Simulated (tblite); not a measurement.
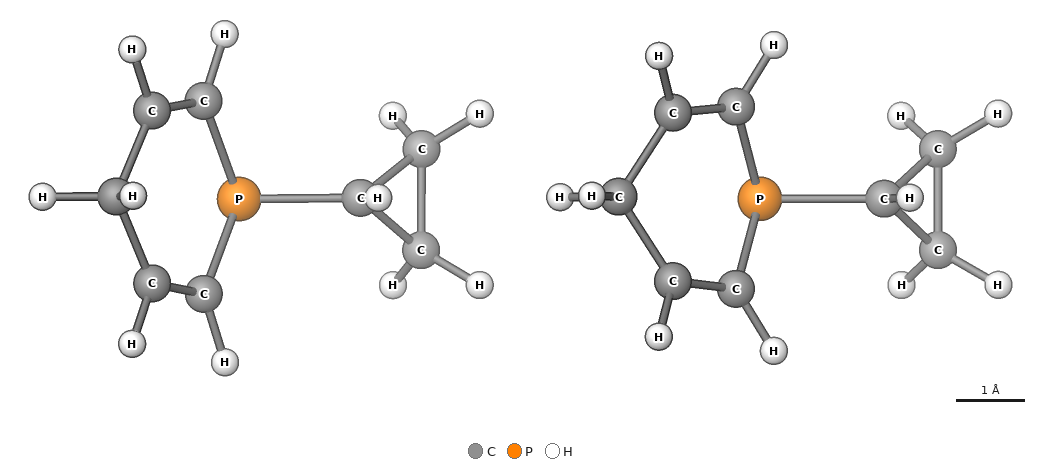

Two geometries of C8H11P, drawn at one scale. One is the start of a relaxation, the other its converged end. A ball-and-stick model, seen at a tilt.

Level of theory: tblite 0.8.0, GFN2-xTB geometry optimisation, gas phase. 

Which one is relaxed?

The right one is the relaxed one. The energy falls by 0.144 eV in 76 geometry steps. The atom that moves furthest after the best rigid fit is an H atom (0.94 Å). Largest moves by element: H 0.94 Å, C 0.35 Å, P 0.17 Å. Near-neighbour distances that change, for instance: C–P 1.855 → 1.815 Å, C–H 1.097 → 1.080 Å, C–H 1.106 → 1.092 Å, C–P 1.831 → 1.842 Å. Bond angles that change, for instance: C–P–C 101.2° → 95.8°, C–C–C 128.3° → 123.5°, C–C–C 116.5° → 112.0°. Groups turn about C–C by about 30°, C–C by about 30°, C–P by about 20°.

Timing: the GFN2-xTB geometry optimisation behind this (20 atoms in its input) needed 0.45 s on one thread of Intel Xeon 6975P-C, with a peak memory of 0.18 GiB. The host was shared, so the time is rough.
